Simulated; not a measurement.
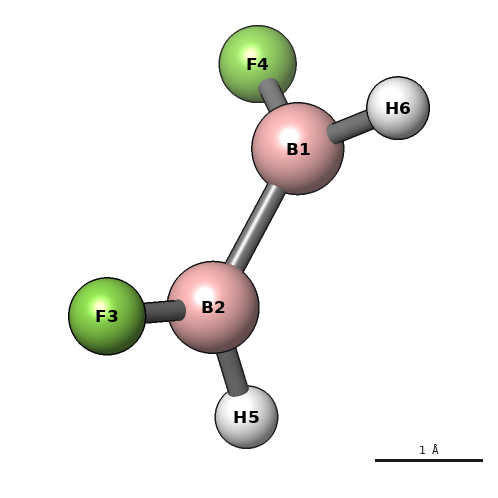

Numbered structure. The geometry was computed by an optimisation with PBE0-D4/def2-TZVP. No frequency run is at hand to confirm it as a minimum.

List the bonds and their lengths.

```tsv
bond	length (Å)
B1–B2	1.712
B1–F4	1.326
B1–H6	1.205
B2–F3	1.326
B2–H5	1.205
```

Time and hardware: the PBE0-D4/def2-TZVP run behind this (6 atoms in its input) took 12 s (wall time) on 2 threads of Arm Neoverse V2. The host was shared, and the program was a development build.
